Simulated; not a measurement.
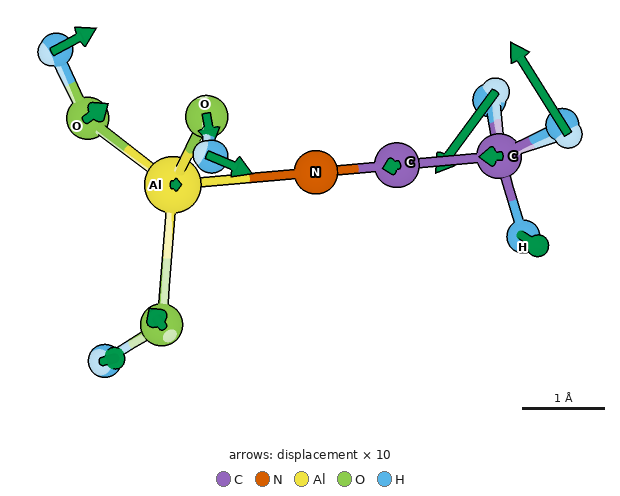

This is a relaxation of C2H6AlNO3. The starting structure is drawn faded, the final one solid; green arrows show the displacements, magnified 10 times. The two geometries are superimposed by the best rigid fit.

Style: ball-and-stick. Shown at a tilt.

The start comes from PBE-D4/def2-SVP.

All numbers below come from an electronic-structure code, RKS PBE0-D4/def2-TZVP.

The input:
```yaml
crystal:
  periodic: [false, false, false]
  atoms:
    - {symbol: C, position_ang: [1.268551, -0.866621, 2.534291]}
    - {symbol: C, position_ang: [0.651805, -0.443471, 1.292773]}
    - {symbol: N, position_ang: [0.155709, -0.103505, 0.296205]}
    - {symbol: Al, position_ang: [-0.720241, 0.489451, -1.442617]}
    - {symbol: O, position_ang: [0.396811, -0.208380, -2.579573]}
    - {symbol: O, position_ang: [-0.660215, 2.213563, -1.217986]}
    - {symbol: O, position_ang: [-2.266389, -0.287254, -1.261958]}
    - {symbol: H, position_ang: [0.724087, -1.737664, 2.950193]}
    - {symbol: H, position_ang: [2.323645, -1.154212, 2.354885]}
    - {symbol: H, position_ang: [1.241503, -0.039994, 3.271931]}
    - {symbol: H, position_ang: [0.899557, 0.412233, -3.130780]}
    - {symbol: H, position_ang: [-1.511667, 2.673488, -1.149581]}
    - {symbol: H, position_ang: [-2.482855, -0.982335, -1.902982]}
basis:
  gaussian: {orbitals: def2-TZVP}
hamiltonian: {xc: pbe0, dispersion: d4}
relax: {f_tol: 0.005, max_steps: 150}
```

Command:
```bash
dft run in.yaml --threads 4 --pin off --events-out ev --progress --plain --max-ram 11315MiB
```

Atoms of which element are displaced furthest, and by how much?

Hydrogen: up to 0.14 Å, against 0.05 Å for oxygen.

Describe the change and its energy.

The atom that moves furthest after the best rigid fit is H10 (0.14 Å). Largest moves by element: H 0.14 Å, O 0.05 Å, C 0.03 Å, Al 0.01 Å, N 0.01 Å. Among the contacts that change: Al4–O5 1.740 → 1.717 Å, C2–N3 1.164 → 1.141 Å, N3–Al4 2.035 → 2.018 Å, C1–H10 1.108 → 1.091 Å. Among the angles between lasting bonds that change: Al4–O5–H11 116.6° → 119.3°. Over 12 accepted moves (13 points after the start) the energy falls by 0.086 eV. The largest force component goes from 2.2 to 0.002 eV/Å. The line search rejected the trial step at point 12 of the run, counted from 0. The forces were under the threshold at step 6 (counted from 0), but the run went on from there.

Cost: a run of the PBE0-D4/def2-TZVP relaxation behind this (13 atoms in its input) took 39 s of wall time on 4 threads of Intel Xeon 6975P-C. The host was shared, so the time is rough. The program was a development build.
